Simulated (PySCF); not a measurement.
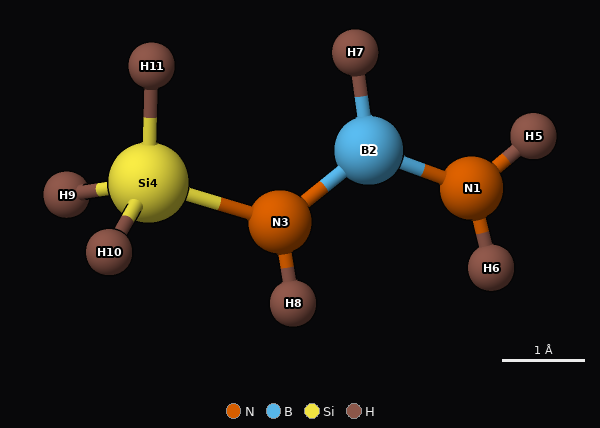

Figure 1. The input geometry of run 1 (ball-and-stick view, seen at a tilt; atoms are numbered from 1 in the order of the input). Bond lengths as drawn: B–H 1.21 Å, B–N 1.41 to 1.43 Å, H–N 1.01 to 1.02 Å, H–Si 1.49 to 1.50 Å and N–Si 1.74 Å.

**BSiN₂H₇: one change and its effect**

System: BSiN₂H₇, SMILES NBN[SiH3].
Method of run 1: GIAO PBE0/6-31G* NMR shielding, non-relativistic, gas phase (PySCF 2.14.0).

The geometry comes from this level: PBE0-D3(BJ)/def2-SVP. Text and figures count atoms from 1; the logs count them from 0 in places.

**Input file, run 1**
```
{"job": {"kind": "nmr", "xc": "PBE0", "basis": "6-31G*", "pop": true}, "charge": 0, "multiplicity": 1}
N      2.212477    -0.301442    -0.226243
B      0.950098     0.266698     0.023476
N     -0.276114    -0.427319    -0.211688
Si    -1.881289     0.218270    -0.000925
H      3.067227     0.202930    -0.043799
H      2.360082    -1.232582    -0.592071
H      0.905110     1.396364     0.461820
H     -0.211977    -1.369174    -0.588515
H     -2.542437     0.572801    -1.298370
H     -2.758449    -0.793510     0.668340
H     -1.790213     1.444326     0.840637
```

The first line tells a small driver script what to run in PySCF; the rest is the geometry in Å.

Command:
```bash
OMP_NUM_THREADS=1 python <driver script> task.json out
```

Hardware: 1 CPU thread, shared host.

**Output (run 1)**
```
coarse grid: 9176 points
cycle   1  E = -427.8122107454  dE =  1.566e-01  |g| = 4.953e-01  |ddm| = 2.814e+00
cycle   2  E = -427.7831354323  dE =  2.908e-02  |g| = 6.152e-01  |ddm| = 8.867e-01
cycle   3  E = -427.8689060855  dE = -8.577e-02  |g| = 6.004e-02  |ddm| = 5.228e-01
cycle   4  E = -427.8696604163  dE = -7.543e-04  |g| = 2.327e-02  |ddm| = 6.191e-02
cycle   5  E = -427.8697734741  dE = -1.131e-04  |g| = 8.137e-03  |ddm| = 2.158e-02
cycle   6  E = -427.8697883901  dE = -1.492e-05  |g| = 1.312e-03  |ddm| = 6.721e-03
cycle   7  E = -427.8697888812  dE = -4.911e-07  |g| = 1.963e-04  |ddm| = 1.493e-03
final grid: 82728 points
cycle   8  E = -427.8292874946  dE = -9.586e-06  |g| = 7.492e-03  |ddm| = 1.337e-02
cycle   9  E = -427.8292778262  dE =  9.668e-06  |g| = 1.013e-02  |ddm| = 1.313e-02
cycle  10  E = -427.8293002251  dE = -2.240e-05  |g| = 4.426e-04  |ddm| = 7.285e-03
cycle  11  E = -427.8293002712  dE = -4.611e-08  |g| = 1.592e-04  |ddm| = 4.563e-04
cycle  12  E = -427.8293002760  dE = -4.806e-09  |g| = 6.040e-05  |ddm| = 1.363e-04
cycle  13  E = -427.8293002769  dE = -8.533e-10  |g| = 7.672e-06  |ddm| = 5.183e-05
converged SCF energy = -427.8293002769

GIAO shielding tensors (ppm)
atom      isotropic    diamagn.    paramagn.     s11        s22        s33       span
  0 N      199.110     319.603    -120.493    142.040    218.483    236.807     94.767
  1 B       90.125     198.813    -108.688     61.947     88.022    120.407     58.460
  2 N      215.153     318.415    -103.261    153.057    240.261    252.141     99.085
  3 Si     438.220     880.986    -442.765    402.030    414.715    497.917     95.887
  4 H       29.814      29.083       0.731     24.470     26.788     38.185     13.715
  5 H       30.253      30.235       0.018     25.033     27.853     37.873     12.839
  6 H       27.388      31.849      -4.462     25.030     28.279     28.854      3.823
  7 H       31.085      30.990       0.095     24.224     30.213     38.818     14.594
  8 H       27.052      28.779      -1.727     23.483     25.425     32.247      8.763
  9 H       27.047      28.813      -1.765     23.667     25.483     31.993      8.326
 10 H       26.903      29.606      -2.703     24.054     25.775     30.880      6.826
```

The input of run 2 differs as follows (lines with − go, lines with + come):
```diff
-"basis": "6-31G*"
+"basis": "6-31G"
```

How does run 2 compare with run 1?

The total energy of run 2 is 41.6 kcal/mol higher, which measures the change of settings and not a stability. The HOMO goes from −6.82 to −6.70 eV. The dipole moment goes from 2.28 to 2.06 D. Of all shieldings, the largest change is that of Si4, by +28.5 ppm. The number of SCF iterations is the same. The basis functions go from 74 to 54.

**Output (run 2)**
```
coarse grid: 9176 points
cycle   1  E = -427.7483495926  dE =  2.141e-01  |g| = 4.813e-01  |ddm| = 2.879e+00
cycle   2  E = -427.7165691782  dE =  3.178e-02  |g| = 6.156e-01  |ddm| = 9.427e-01
cycle   3  E = -427.8029213354  dE = -8.635e-02  |g| = 5.637e-02  |ddm| = 5.558e-01
cycle   4  E = -427.8036287563  dE = -7.074e-04  |g| = 2.388e-02  |ddm| = 7.000e-02
cycle   5  E = -427.8037488813  dE = -1.201e-04  |g| = 7.522e-03  |ddm| = 2.277e-02
cycle   6  E = -427.8037627897  dE = -1.391e-05  |g| = 8.176e-04  |ddm| = 7.176e-03
cycle   7  E = -427.8037630395  dE = -2.498e-07  |g| = 6.758e-05  |ddm| = 1.371e-03
final grid: 82728 points
cycle   8  E = -427.7630424780  dE = -5.966e-06  |g| = 7.352e-03  |ddm| = 1.355e-02
cycle   9  E = -427.7630328667  dE =  9.611e-06  |g| = 9.976e-03  |ddm| = 1.375e-02
cycle  10  E = -427.7630547987  dE = -2.193e-05  |g| = 5.121e-04  |ddm| = 7.667e-03
cycle  11  E = -427.7630548639  dE = -6.521e-08  |g| = 1.632e-04  |ddm| = 5.493e-04
cycle  12  E = -427.7630548692  dE = -5.338e-09  |g| = 5.271e-05  |ddm| = 1.534e-04
cycle  13  E = -427.7630548699  dE = -7.203e-10  |g| = 4.827e-06  |ddm| = 5.762e-05
converged SCF energy = -427.7630548699

GIAO shielding tensors (ppm)
atom      isotropic    diamagn.    paramagn.     s11        s22        s33       span
  0 N      200.885     321.966    -121.080    140.057    221.196    241.403    101.346
  1 B       93.808     194.212    -100.404     65.710     91.031    124.683     58.973
  2 N      222.037     327.246    -105.209    150.809    245.810    269.492    118.684
  3 Si     466.690     880.127    -413.437    427.834    439.639    532.598    104.764
  4 H       30.245      29.930       0.315     24.697     26.808     39.230     14.533
  5 H       30.741      31.265      -0.523     25.419     27.863     38.942     13.523
  6 H       27.710      30.935      -3.226     25.132     28.242     29.755      4.623
  7 H       32.148      33.319      -1.171     24.287     30.491     41.667     17.381
  8 H       27.819      28.473      -0.654     23.626     26.012     33.820     10.194
  9 H       27.911      28.670      -0.759     23.858     26.174     33.702      9.844
 10 H       27.939      28.996      -1.057     24.394     26.762     32.660      8.266
```

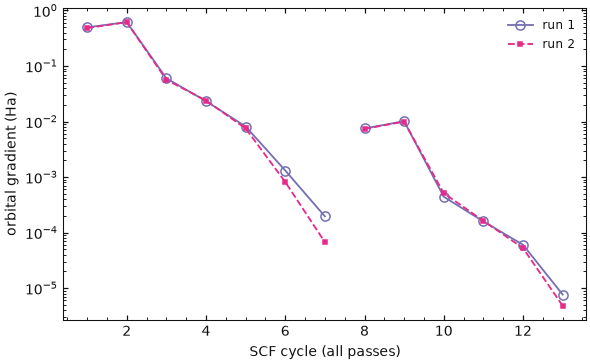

Figure 2. Convergence of the two runs: orbital gradient against the SCF cycle. A break in a curve parts two SCF passes (coarse and final grid). Run 1 takes 13 cycles in all, and run 2 takes 13.

**The two runs side by side**

```tsv
quantity	run 1	run 2
outcome	converged	converged
total energy (hartree)	−427.829300	−427.763055
HOMO (eV)	−6.82	−6.70
LUMO (eV)	1.11	1.14
dipole moment (D)	2.28	2.06
shielding of N1 (ppm)	199.1	200.9
shielding of B2 (ppm)	90.1	93.8
shielding of N3 (ppm)	215.2	222.0
shielding of Si4 (ppm)	438.2	466.7
shielding of H8 (ppm)	31.1	32.1
shielding of H10 (ppm)	27.0	27.9
shielding of H11 (ppm)	26.9	27.9
SCF iterations	13	13
basis functions	74	54
wall time (shared host)	4.4 s	3.4 s
```

Hardware for the timed runs behind this: one thread of Arm Neoverse V2. The machines were shared with other jobs.
